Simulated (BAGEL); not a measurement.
# RI-MP2/aug-cc-pVDZ (density fitting with qzvpp-jkfit) run of C2H5P (1-phosphapropene)

Aim: the energy change on altering one bond length of C2H5P (1-phosphapropene) at RI-MP2/aug-cc-pVDZ (density fitting with qzvpp-jkfit), from 2 runs. 

The results are computed with BAGEL 1.2.2.

2 further runs of the same task are left out: 2 set aside as unsound or not needed.

### 1 The structure to begin with

C2H5P: 8 atoms, total charge 0, spin state singlet. SMILES: `[H]/P=C/C`. Geometry: relaxed at GFN2-xTB.

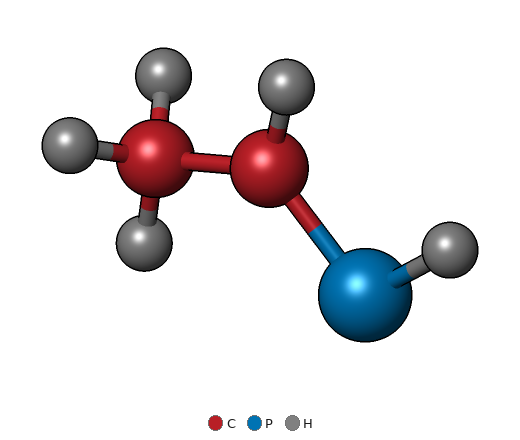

Viewed from a chosen angle; carbon red, phosphorus blue, hydrogen grey.

### 2 The energy at RI-MP2/aug-cc-pVDZ (density fitting with qzvpp-jkfit)

mp2.json

```json
{ "bagel" : [

{
  "title" : "molecule",
  "basis" : "aug-cc-pvdz.json",
  "df_basis" : "qzvpp-jkfit",
  "angstrom" : true,
  "geometry" : [
    { "atom" : "C", "xyz" : [   -0.288830,    0.990390,   -0.215910 ] },
    { "atom" : "C", "xyz" : [    0.098600,   -0.443050,   -0.114550 ] },
    { "atom" : "P", "xyz" : [    0.503170,   -1.178460,    1.333820 ] },
    { "atom" : "H", "xyz" : [   -1.291840,    1.082420,   -0.636080 ] },
    { "atom" : "H", "xyz" : [    0.391570,    1.519930,   -0.884960 ] },
    { "atom" : "H", "xyz" : [   -0.270510,    1.474030,    0.758510 ] },
    { "atom" : "H", "xyz" : [    0.101940,   -0.989910,   -1.048870 ] },
    { "atom" : "H", "xyz" : [    0.755910,   -2.455350,    0.808030 ] }
  ]
},
{
  "title" : "hf",
  "charge" : 0
},
{
  "title" : "mp2",
  "charge" : 0,
  "ncore" : 7
}

]}
```

The basis set aug-cc-pVDZ is read from a file made from the Basis Set Exchange's data (not shown).

On the command line:

```console
$ BAGEL_NUM_THREADS=1 BAGEL mp2.json > mp2.out
```

Output:

```text
* using 1 threads per process

  ===============================================================
  ===============================================================

  *** Geometry ***

  { "atom" : "C", "xyz" : [     -0.545810,      1.871566,     -0.408011 ] },
  { "atom" : "C", "xyz" : [      0.186327,     -0.837243,     -0.216468 ] },
  { "atom" : "P", "xyz" : [      0.950853,     -2.226967,      2.520555 ] },
  { "atom" : "H", "xyz" : [     -2.441224,      2.045477,     -1.202017 ] },
  { "atom" : "H", "xyz" : [      0.739960,      2.872251,     -1.672332 ] },
  { "atom" : "H", "xyz" : [     -0.511190,      2.785513,      1.433376 ] },
  { "atom" : "H", "xyz" : [      0.192639,     -1.870659,     -1.982077 ] },
  { "atom" : "H", "xyz" : [      1.428463,     -4.639939,      1.526955 ] },

  Number of auxiliary basis functions:      368

  Since a DF basis is specified, we compute 2- and 3-index integrals:
    o Being stored without compression. Storage requirement is 0.041 GB

  Number of basis functions:      118
  Number of electrons      :       32

    * METHOD: MOLECULE                             0.16

  *** RHF ***

  === Nuclear Repulsion ===
    96.5536001368

      * DIIS with orbital gradients will be used.

  === RHF iteration (aug-cc-pvdz.json) ===
      0       -419.02591975          0.02327289           0.06
      1       -419.19574971          0.01925079           0.06
      2       -419.35204290          0.00235220           0.06
      3       -419.35614577          0.00087989           0.06
      4       -419.35670726          0.00021212           0.06
      5       -419.35678305          0.00008602           0.06
      6       -419.35679697          0.00002979           0.06
      7       -419.35679895          0.00000936           0.06
      8       -419.35679908          0.00000238           0.06
      9       -419.35679909          0.00000090           0.06
     10       -419.35679909          0.00000033           0.06
     11       -419.35679909          0.00000012           0.06
     12       -419.35679909          0.00000005           0.06
     13       -419.35679909          0.00000002           0.06
     14       -419.35679909          0.00000001           0.06
    * SCF iteration converged.

    * Permanent dipole moment:
           (    0.138202,    -0.182921,     0.611232) a.u.

    * METHOD: HF                                   1.02

  *** RHF ***

  === Nuclear Repulsion ===
    96.5536001368

      * DIIS with orbital gradients will be used.

  === RHF iteration (aug-cc-pvdz.json) ===
      0       -419.35679909          0.00000000           0.06
    * SCF iteration converged.

    * Permanent dipole moment:
           (    0.138202,    -0.182921,     0.611232) a.u.

  === DF-MP2 calculation ===

    * freezing 7 orbitals
    * 3-index integral transformation done
    * assembly done

      MP2 correlation energy:   -0.4182452541      0.04

      MP2 total energy:       -419.7750443461

    * METHOD: MP2                                  0.18

  ===============================================================
```

Run time: 1.5 s. Hardware: 1 thread of Arm Neoverse V2, shared host; peak memory 0.12 GiB.

### 3 The distorted shape, same level

input.json

```json
{ "bagel" : [

{
  "title" : "molecule",
  "basis" : "aug-cc-pvdz.json",
  "df_basis" : "qzvpp-jkfit",
  "angstrom" : true,
  "geometry" : [
    { "atom" : "C", "xyz" : [      -0.289832,       1.154459,       0.064404 ] },
    { "atom" : "C", "xyz" : [       0.097598,      -0.278981,       0.165764 ] },
    { "atom" : "P", "xyz" : [       0.502168,      -1.014391,       1.614134 ] },
    { "atom" : "H", "xyz" : [      -1.292842,       1.246489,      -0.355766 ] },
    { "atom" : "H", "xyz" : [       0.390568,       1.683999,      -0.604646 ] },
    { "atom" : "H", "xyz" : [      -0.271512,       1.638099,       1.038824 ] },
    { "atom" : "H", "xyz" : [       0.101940,      -0.989910,      -1.048870 ] },
    { "atom" : "H", "xyz" : [       0.754908,      -2.291281,       1.088344 ] }
  ]
},

{
  "title" : "hf"
},

{
  "title" : "mp2",
  "ncore" : 7
}

]}
```

The basis set aug-cc-pVDZ is read from a file made from the Basis Set Exchange's data (not shown).

On the command line:

```console
$ BAGEL_NUM_THREADS=1 BAGEL input.json > input.out
```

Output:

```text
* using 1 threads per process

  ===============================================================
  ===============================================================

  *** Geometry ***

  { "atom" : "C", "xyz" : [     -0.547703,      2.181611,      0.121706 ] },
  { "atom" : "C", "xyz" : [      0.184433,     -0.527198,      0.313249 ] },
  { "atom" : "P", "xyz" : [      0.948960,     -1.916921,      3.050271 ] },
  { "atom" : "H", "xyz" : [     -2.443117,      2.355523,     -0.672300 ] },
  { "atom" : "H", "xyz" : [      0.738067,      3.182297,     -1.142615 ] },
  { "atom" : "H", "xyz" : [     -0.513083,      3.095558,      1.963093 ] },
  { "atom" : "H", "xyz" : [      0.192639,     -1.870659,     -1.982077 ] },
  { "atom" : "H", "xyz" : [      1.426569,     -4.329894,      2.056672 ] },

  Number of auxiliary basis functions:      368

  Since a DF basis is specified, we compute 2- and 3-index integrals:
    o Being stored without compression. Storage requirement is 0.041 GB

  Number of basis functions:      118
  Number of electrons      :       32

    * METHOD: MOLECULE                             0.17

  *** RHF ***

  === Nuclear Repulsion ===
    95.3362401095

      * DIIS with orbital gradients will be used.

  === RHF iteration (aug-cc-pvdz.json) ===
      0       -419.02003137          0.02177973           0.06
      1       -419.17794431          0.01741097           0.06
      2       -419.31058909          0.00229150           0.06
      3       -419.31443252          0.00099322           0.06
      4       -419.31513728          0.00018366           0.06
      5       -419.31518730          0.00006522           0.06
      6       -419.31519499          0.00002557           0.06
      7       -419.31519648          0.00001001           0.06
      8       -419.31519665          0.00000315           0.06
      9       -419.31519667          0.00000099           0.06
     10       -419.31519667          0.00000032           0.06
     11       -419.31519667          0.00000012           0.06
     12       -419.31519667          0.00000004           0.06
     13       -419.31519667          0.00000002           0.06
     14       -419.31519667          0.00000001           0.06
    * SCF iteration converged.

    * Permanent dipole moment:
           (    0.129651,    -0.210911,     0.504001) a.u.

    * METHOD: HF                                   1.06

  *** RHF ***

  === Nuclear Repulsion ===
    95.3362401095

      * DIIS with orbital gradients will be used.

  === RHF iteration (aug-cc-pvdz.json) ===
      0       -419.31519667          0.00000000           0.06
    * SCF iteration converged.

    * Permanent dipole moment:
           (    0.129651,    -0.210911,     0.504001) a.u.

  === DF-MP2 calculation ===

    * freezing 7 orbitals
    * 3-index integral transformation done
    * assembly done

      MP2 correlation energy:   -0.4251695790      0.05

      MP2 total energy:       -419.7403662450

    * METHOD: MP2                                  0.18

  ===============================================================
```

It took 1.6 s on 1 thread of Arm Neoverse V2, shared host; peak memory 0.12 GiB.

### 4 What came out

At RI-MP2/aug-cc-pVDZ (density fitting with qzvpp-jkfit), 7 core orbitals frozen:

| quantity | value |
| --- | --- |
| first shape: total energy | -419.77504 Eh |
| first shape: correlation energy (7 core orbitals frozen) | -418.2 mEh |
| distorted shape: total energy | -419.74037 Eh |
| distorted shape: correlation energy (7 core orbitals frozen) | -425.2 mEh |
| energy change with the C2–H7 bond stretched from 1.083 to 1.407 Å | 0.944 eV |

With the C2–H7 bond stretched from 1.083 to 1.407 Å the energy rises by 0.94 eV (91.0 kJ/mol). The first shape isn't relaxed at this level, so the change isn't measured from a minimum.
